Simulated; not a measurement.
## Electronic structure of ClH₂OSSi (doublet) in real space

```xyz
6

O    -1.0951    0.2658   -0.7732
Si    0.3663    0.0620   -0.0870
S     0.4996    0.8639    1.8632
Cl    0.8132   -1.9134    0.2563
H    -1.8702    0.0423   -0.2527
H     1.3282    0.6153   -1.0527
```

Geometry: PBE0-D4/def2-TZVP.

Computed with UKS PBE0-D4/def2-TZVPP.

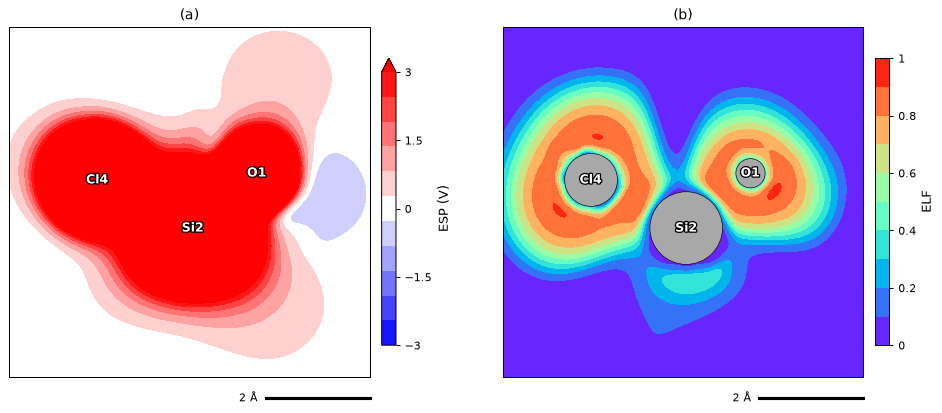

Figure 1. (a) electrostatic potential; (b) electron localisation function on the plane of atoms O1, Si2 and Cl4. Grey discs cover the atomic cores in the ELF map.

**Read the bonding off the picture.**

The plane passes through O, Si and Cl nuclei. Si–O (1.63 Å): the ELF peaks at about 0.85 between the atoms, as expected for a short, strongly polar bond. Si–Cl (2.05 Å): the ELF peaks at about 0.90 between the atoms (a shared but strongly polarised pair). The ELF also peaks beside Cl4 and O1, away from the bonds: non-bonding electrons, paired or unpaired. In this plane, outside the dense part of the molecule, the potential is most negative (−0.8 V) near O1.

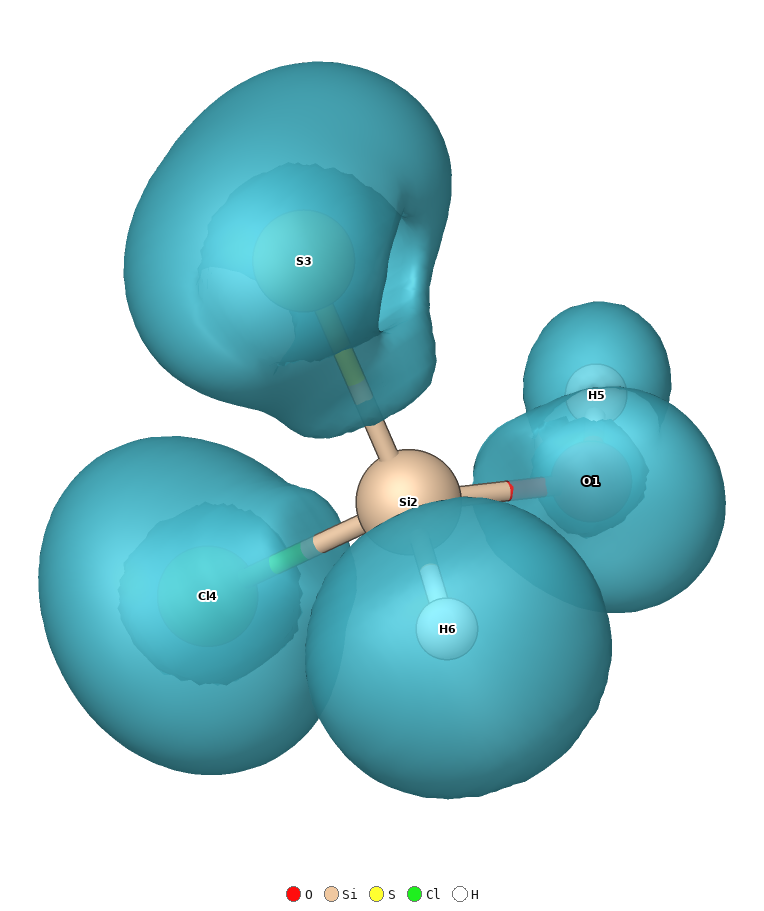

Figure 2. Isosurface of the ELF at 0.75 (cyan), seen at a tilt. Core shells and regions of very low density are left out.

**Identify the bonds, lone pairs and shells in this picture.**

At this value the surface marks out one region around a hydrogen nucleus, one region on Cl in which the atom's valence shell and bonds are merged, one region on S in which the atom's valence shell and bonds are merged and one joined region spread over several atoms (H, O), in which their bonds and any lone pairs are merged.

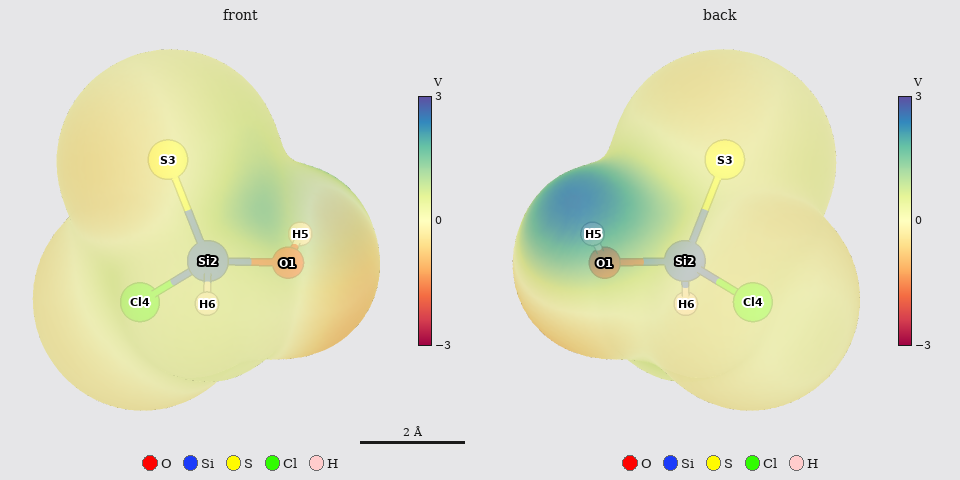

Figure 3. The electrostatic potential painted on the density surface at 0.001 e/bohr³, seen from the front and from behind; the colour scale runs from red (negative) to blue (positive).

**Describe the electrostatic potential map.**

The most negative region (about −0.8 V) lies over O1, the most positive (about +2.4 V) over H5.

Cost: a run of the PBE0-D4/def2-TZVPP single point behind this (6 atoms in its input) needed 12 s of wall time on 4 threads of Arm Neoverse V1. Launch command: `dft run in.yaml --threads 4 --pin off --events-out ev --progress --plain --max-ram 10444MiB`. The host was shared with other jobs. The program was a development build.
